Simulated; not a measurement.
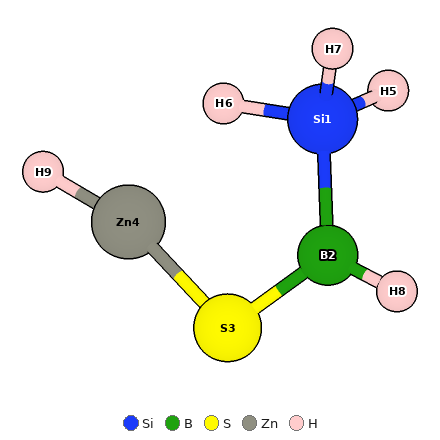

The system is BH5SSiZn, SMILES [SiH3]B[S][ZnH]; the picture shows the reference structure. First axis: dihedral B2–S3–Zn4–H9. Second axis: dihedral Si1–B2–S3–Zn4. Nothing is relaxed (all other coordinates rigid). Grid: 10 × 10 points. Points are written as (first, second). Energies are in kJ/mol, from the lowest grid point. Energies and slopes of some neighbouring points disagree (a jump in structure or state, or too coarse a mesh). Computed with RKS PBE-D4/def2-SVP.

Its coordinates:

```xyz
9

Si    0.1899    0.6619   -0.9851
B     0.9686   -1.0911   -0.3629
S     0.4350   -1.7914    1.1845
Zn   -1.0401   -0.2072    1.8265
H    -0.6227    0.6075   -2.2546
H    -0.8041    1.0905    0.1093
H     1.1615    1.8093   -1.1055
H     1.8000   -1.7130   -0.9982
H    -2.0881    0.6334    2.5858
```

Range: dihedral B2–S3–Zn4–H9 from −180 to 144°; dihedral Si1–B2–S3–Zn4 from −180 to 144°.

**Predict the map.**

The lowest grid point is at (−180°, 0°). Some other grid points that lie below all their computed neighbours, which need not make them true minima: (0°, −180°) (21 kJ/mol higher). The highest grid point, (−36°, −108°), lies 74 kJ/mol above the lowest.

```csv
"dihedral Si1–B2–S3–Zn4 ↓, dihedral B2–S3–Zn4–H9 →",−180,−144,−108,−72,−36,0,36,72,108,144
144,37,36,35,36,37,39,40,40,40,39
108,69,68,68,69,71,73,74,74,73,71
72,67,68,71,72,72,71,69,67,65,65
36,25,28,32,34,34,31,28,24,22,23
0,0,2,6,14,21,25,21,14,6,2
−36,25,22,22,24,27,31,34,34,31,28
−72,66,65,65,67,69,71,72,72,70,68
−108,69,71,73,74,74,73,72,69,68,68
−144,37,39,40,40,40,39,37,36,35,36
−180,21,21,21,21,21,21,21,21,21,21
```

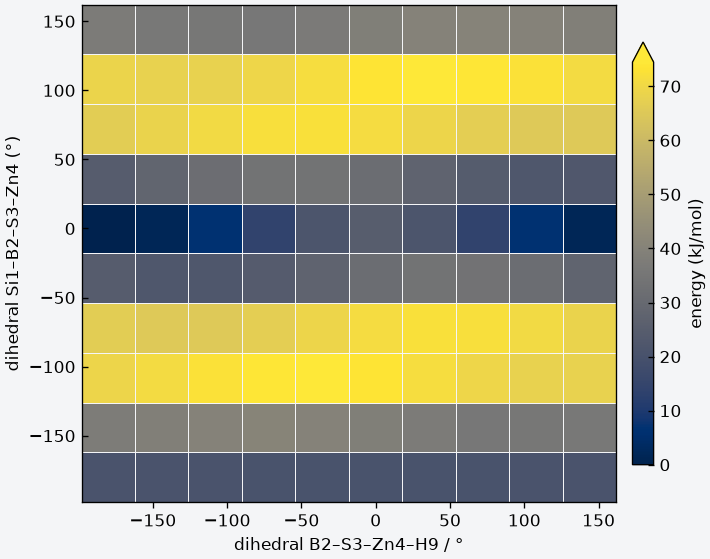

Drawn: one coloured cell a grid point, one colour for all values above the top of the scale.

The whole map (100 points run) took 18 min on 1 thread of Intel(R) Xeon(R) Processor @ 2.50GHz (Skylake/Cascade Lake) (shared host).
